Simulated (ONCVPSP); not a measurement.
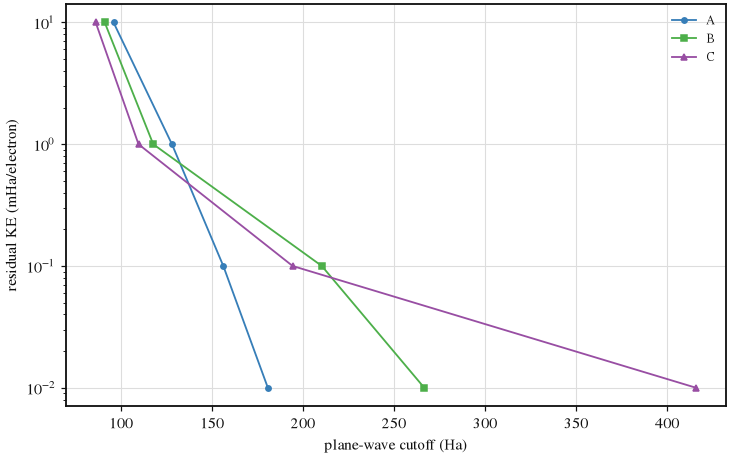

The residual kinetic energy of the 5d3/2 wave for 3 variants of one potential.

Base settings:

Input of ONCVPSP 4.0.1:

```
# ATOM AND REFERENCE CONFIGURATION
# atsym  z   nc   nv     iexc    psfile
  Lu 71.00    8    5        4      upf
#
#   n    l    f
    1    0    2.00
    2    0    2.00
    2    1    6.00
    3    0    2.00
    3    1    6.00
    3    2   10.00
    4    0    2.00
    4    1    6.00
    4    2   10.00
    4    3   14.00
    5    0    2.00
    5    1    6.00
    5    2    1.00
#
# PSEUDOPOTENTIAL AND OPTIMIZATION
# lmax
    3
#
#   l,   rc,      ep,       ncon, nbas, qcut
    0    1.60    0.00    3    7    8.40
    1    1.90    0.00    4    7    6.60
    2    0.75    0.00    5    9   21.50
    3    0.85    0.00    4    9   22.10
#
# LOCAL POTENTIAL
# lloc, lpopt,  rc(5),   dvloc0
    4    5    0.55    2.00
#
# VANDERBILT-KLEINMAN-BYLANDER PROJECTORs
# l, nproj, debl
    0    2    1.80
    1    2    3.00
    2    2    3.30
    3    3    3.40
#
# MODEL CORE CHARGE
# icmod, fcfact, rcfact
    3    3.25    1.20
#
# LOG DERIVATIVE ANALYSIS
# epsh1, epsh2, depsh
   -9.00    5.00    0.04
#
# OUTPUT GRID
# rlmax, drl
    6.00    0.01
#
# TEST CONFIGURATIONS
# ncnf
    4
# nvcnf
#   n    l    f
    6
    4    2   10.00
    4    3   14.00
    5    0    2.00
    5    1    6.00
    5    2    1.00
    6    0    2.00
#
    6
    4    2   10.00
    4    3   14.00
    5    0    2.00
    5    1    6.00
    5    2    1.00
    6    0    1.00
#
    5
    4    2   10.00
    4    3   14.00
    5    0    2.00
    5    1    6.00
    5    2    0.00
#
    7
    4    2   10.00
    4    3   14.00
    5    0    2.00
    5    1    6.00
    5    2    0.00
    6    0    2.00
    6    1    1.00
#
```

Launched with:
```bash
oncvpspr.x < Lu.dat > Lu.out
```

Functional and relativity: PBE, fully relativistic.

In the s channel the program set the typed energies aside and used -2.779, 0.250 Ha.

Match the curves to these variants:
1. base
2. d: qcut 27.8
3. s: qcut 5.5; p: qcut 4.3; d: qcut 14.1; f: qcut 14.5

Answer. A = 1, B = 2, C = 3.

Of the 3 potentials behind this page, the base run counted, 3 are unsound (ghost states, missed reference levels or an overlap that isn't positive definite).

Run times: 3 timed runs behind this took 14 s of wall time each, on one thread (processor not recorded).
